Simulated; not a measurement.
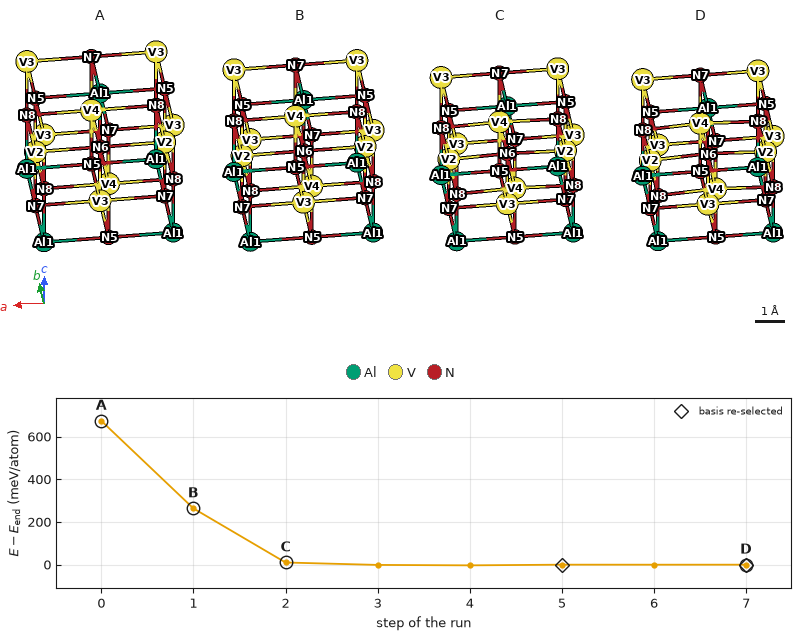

Frames of a relaxation of crystalline AlV$_{3}$N$_{4}$ (a generated structure, set up in I4/mmm) (coarse preliminary run), marked on the history of the run. Style: ball-and-stick. Shown: the atoms within 4.2 Å of the atom that moves most (axes of the conventional cell (2 times the calculation's cell)), from a free direction. Lengths and directions refer to the drawn axes.

Level of theory: DFT PBE, scalar-relativistic, plane waves, PAW.

The input:
```yaml
crystal:
  lattice:
    - [-2.30803032, 2.30803032, 4.61606065]
    - [2.30803032, -2.30803032, 4.61606065]
    - [2.30803032, 2.30803032, -4.61606065]
  atoms:
    - { symbol: Al, position: [0.0, 0.0, 0.0] }
    - { symbol: V, position: [0.75, 0.25, 0.5], spin: 2.0 }
    - { symbol: V, position: [0.5, 0.5, 0.0], spin: 2.0 }
    - { symbol: V, position: [0.25, 0.75, 0.5], spin: 2.0 }
    - { symbol: "N", position: [0.0, 0.5, 0.5] }
    - { symbol: "N", position: [0.75, 0.75, 0.0] }
    - { symbol: "N", position: [0.5, 0.0, 0.5] }
    - { symbol: "N", position: [0.25, 0.25, 0.0] }
basis:
  ecutwfc: 420
kpoints:
  mp_grid: { grid: [6, 6, 6] }
hamiltonian:
  xc: pbe
scf:
  occupations: { method: gaussian, width: 0.1 }
  lower_state_search: "off"
output:
  forces: true
  stress: true
  eigenvalues: true
  populations: true
magnetization:
  spin_polarized: true
relax:
  adjacent_minimum: "off"
  f_tol: 0.04
  max_steps: 70
  cell: { stress_tol: 0.4 }
```

Run as
```bash
dft run input.yaml --threads 1 --pin off --max-ram 2560MiB --backend cpu --events-out ev --progress --plain --runs-dir out
```

> Describe the path.

The energy falls by 674 meV per atom in 5 accepted moves (7 points after the start). Largest force component: 0.2 eV/Å at the start, 0.0026 eV/Å at the end. The pressure goes from −40.84 to 0.03 GPa. The SCF was repeated twice at an unchanged geometry on a basis and grid sized afresh for the cell, which shifted the energy by 3.2 meV per atom at most. The largest moves relative to the cell, 0.11 Å, are those of N6 and N8. N6 goes along +c. V and Al stay in place. The volume changes by −28.7 %, with a = b 4.616 → 4.117 Å (−10.8 %), c 9.232 → 8.273 Å (−10.4 %). Some distances before and after: V2–V4 3.264 → 2.911 Å, Al1–N6 2.308 → 1.962 Å, V2–V3 3.264 → 2.918 Å, Al1–N5 2.308 → 2.058 Å. Bond angles that change, for instance: N6–V4–N6 180.0° → 174.1°, V2–N6–V2 180.0° → 174.1°, Al1–N6–V2 90.0° → 93.0°. The space group stays I4/mmm (No. 139). The program noted that the starting moments weren't kept. Energy changes below include the shifts from bases selected anew. From step 0 to 1: volume −13.8 %, energy −410 meV per atom. From step 1 to 2: N atoms move most (0.06 Å), volume −14.1 %, energy −253 meV per atom. From step 2 to 7: N atoms move most (0.04 Å), volume −3.7 %, energy −10.2 meV per atom.

```
step  E − E(0), meV/atom  largest force component, eV/Å  pressure, GPa  volume, Å³/atom                      note
   0                0.00                         0.2017         -40.84           12.295                          
   1             -410.19                         0.7699         -33.41           10.595                          
   2             -663.67                         0.5997          -8.55            9.097                          
   3             -675.03                         0.3017           4.36            8.644                          
   4             -677.05                         0.0067          -0.17            8.785                          
   5             -673.87                         0.0053          -0.63            8.785  same geometry, new basis
   6             -674.00                         0.0027           0.04            8.763                          
   7             -673.92                         0.0026           0.03            8.763  same geometry, new basis
```

The PBE cell relaxation behind this (8 atoms in its input) took 8.8 min on one thread of Intel Xeon at 2.5 GHz (Skylake/Cascade Lake), with a peak memory of 0.56 GiB. The host was shared, so the time is rough. The program was a development build.
